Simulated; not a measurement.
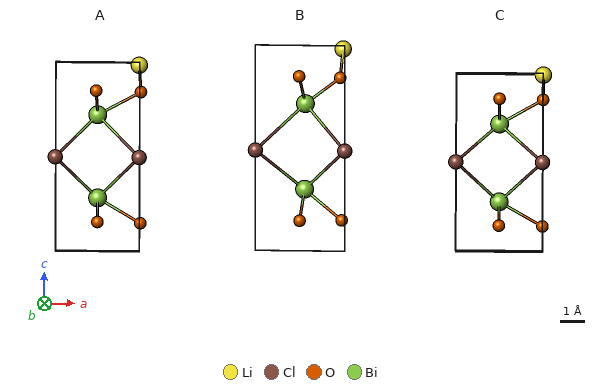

3 geometries from one relaxation of solid LiBi$_{2}$ClO$_{4}$ (a generated structure, set up in P1), in shuffled order. Style: ball-and-stick. Shown: the cell of the calculation, along the b axis.

The start is a swapped structure.

Level of theory: DFT, PAW plane waves, PBEsol. Set-up: plane-wave cutoff 420 eV; k-point mesh 5 × 5 × 2; occupations fermi dirac; smearing width 0.1 eV; mesh shifted by (0.5, 0, 0.5); no spin polarisation; cell and atoms relaxed; at most 40 steps.

Order the frames from highest to lowest energy.

B, A, C. They are steps 0, 2, 14, at +1.362 eV per cell of the calculation, +0.698 eV per cell of the calculation relative to the last. Over 12 accepted moves (14 points after the start) the energy falls by 1.362 eV per cell of the calculation. With the target pressure of 20 GPa, the enthalpy E + pV changes by −4.635 eV per cell of the calculation. Largest force component: 4.7 eV/Å at the start, 0.0027 eV/Å at the end. The pressure goes from 5.44 to 19.98 GPa. The SCF was repeated twice at an unchanged geometry on a basis and grid sized afresh for the cell, which shifted the energy by 27.3 meV per cell of the calculation at most. The largest move relative to the cell is that of an O atom, 0.34 Å roughly along [1 3 0]. By element the largest moves are O 0.34 Å, Bi 0.28 Å, Li 0.14 Å, Cl 0.13 Å. The drawn cell changes as follows: a 3.763 → 3.653 Å (−2.9 %), b 3.875 → 3.655 Å (−5.7 %), c 8.651 → 7.476 Å (−13.6 %), α 88.1° → 90.0°, β 90.7° → 90.0°, γ 90.5° → 90.0°; the volume changes by −20.8 %. Some distances before and after: Bi–Cl 3.607 → 3.060 Å, Bi–O 2.627 → 2.100 Å, Bi–O 2.594 → 2.095 Å, Bi–O 2.548 → 2.095 Å. New bonds form: Bi–O (2.55 → 2.10 Å), Bi–O (2.59 → 2.10 Å), Bi–O (2.61 → 2.10 Å), Bi–O (2.63 → 2.10 Å). Among the angles between lasting bonds that change: Li–O–Bi 123.6° → 104.3°, O–Li–O 57.9° → 75.2°, Li–O–Bi 121.5° → 104.4°. The space group (tolerance 0.01 Å) goes from P1 (No. 1) to P4/mmm (No. 123). The run took 51 s on 2 threads of Intel(R) Xeon(R) 6975P-C (Granite Rapids), with other jobs on the host, peak memory 0.52 GiB.
